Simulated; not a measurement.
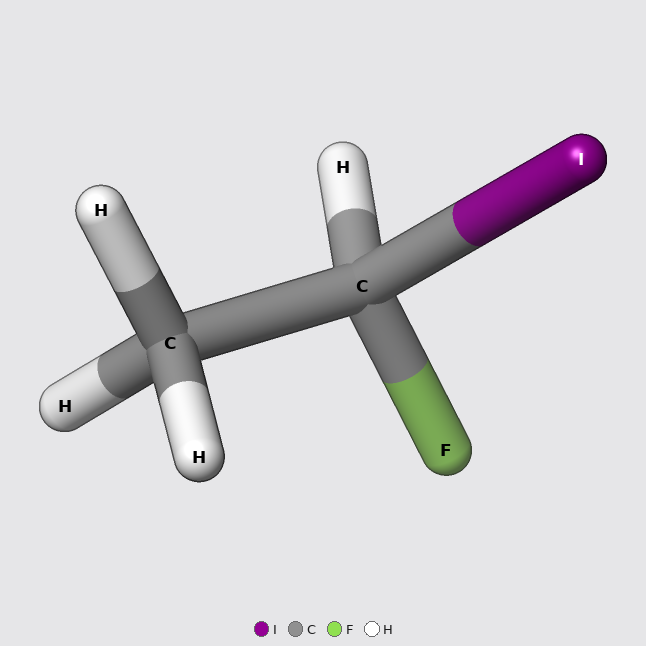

Rendered structure (stick style). Every bond is drawn as one stick, whatever its order.

Description:

It has 8 atoms: 2 carbon, 4 hydrogen, 1 fluorine and 1 iodine (C2H4FI). This geometry has C1 symmetry. Coordination: 2 C tetrahedral.

The parts below concern this one geometry. Atoms keep their numbers from picture to picture. Computed geometry: PBE0-D4/def2-TZVP optimisation.

**Geometry**

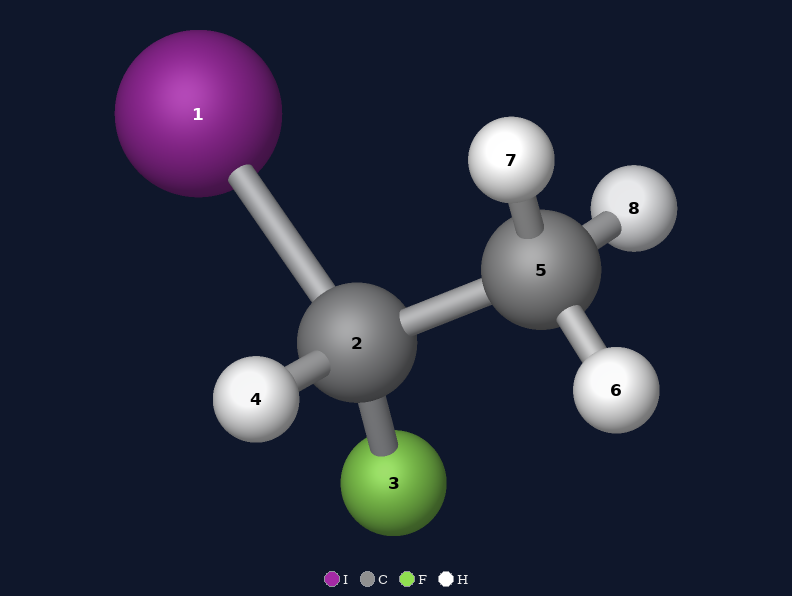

Numbered structure.

Which atoms are bonded, and how long are the bonds?

```csv
bond,length (Å)
I1–C2,2.166
C2–F3,1.361
C2–H4,1.090
C2–C5,1.498
C5–H6,1.094
C5–H7,1.090
C5–H8,1.090
```

**Thermal motion**

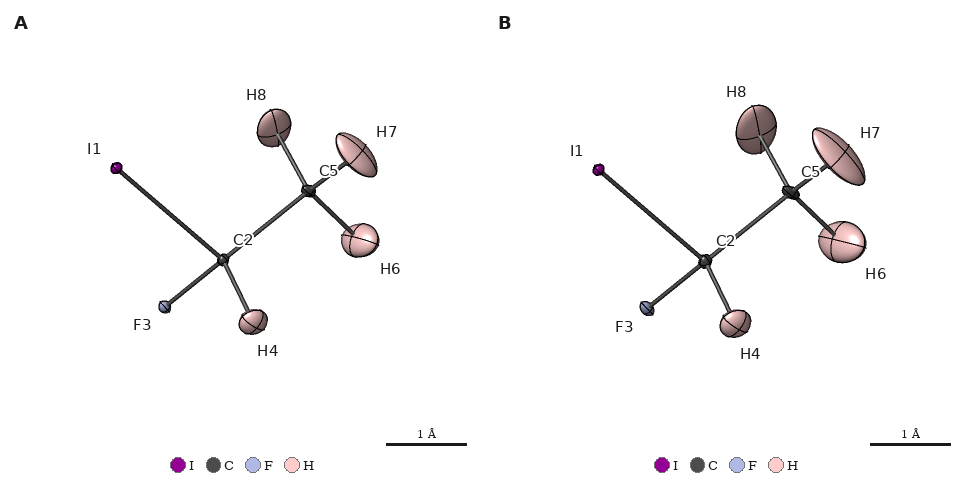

Displacement ellipsoids at the 50 % level, from the internal vibrations of the free molecule (harmonic, no overall translation or rotation; no half-axis is drawn under 0.075 Å). Vibrations computed with RKS PBE0-D4/def2-TZVP, core potentials on I. One panel is for 298 K, the other for 600 K.

**Which panel is for 600 K?**

B.

**How much does the mean-square displacement of H8 grow, and why?**

U_eq goes from 0.0269 to 0.0433 Å², a factor of 1.6. Modes below kT (417 cm⁻¹ at 600 K) grow about in proportion to T, and the lowest lies at 251 cm⁻¹; the mean-square amplitude of a mode is its zero-point value times coth(ħω/2kT), which comes close to 1 only above about 3kT.

**Electronic properties**

Level of theory: RKS PBE0-D4/def2-TZVP, core potentials on I.

Predict the main results.

- dipole moment: 2.12 D
- dispersion correction: −12.5 kJ/mol

**Charges**

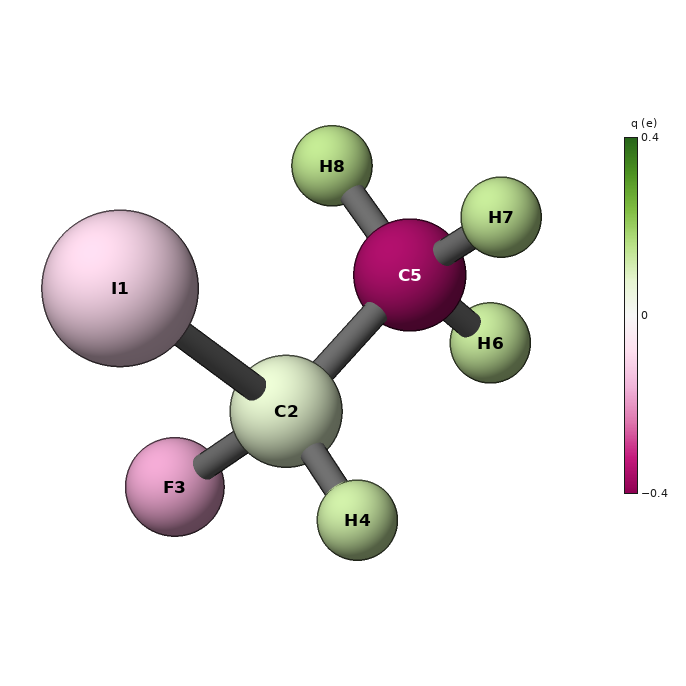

Atoms are coloured by their Mulliken charges. Properties computed with RKS PBE0-D4/def2-TZVP, core potentials on I.

**Which atom carries the highest charge (most positive or least negative)?**

H8 (0.15 e).

**And the lowest?**

C5 (−0.35 e).

List the Mulliken charges.

```
atom  value (e)
  I1      −0.10
  C2       0.08
  F3      −0.18
  H4       0.13
  C5      −0.35
  H6       0.14
  H7       0.14
  H8       0.15
```

Mulliken values depend strongly on the basis set and can even reverse the polarity of a bond.

Wall-clock times with 8 atoms in the input: PBE0-D4/def2-TZVP, 29 s; PBE0-D4/def2-TZVP vibrational analysis, 69 s. They ran on 4 threads (processor not recorded). This isn't a like-for-like benchmark. The program was a development build.
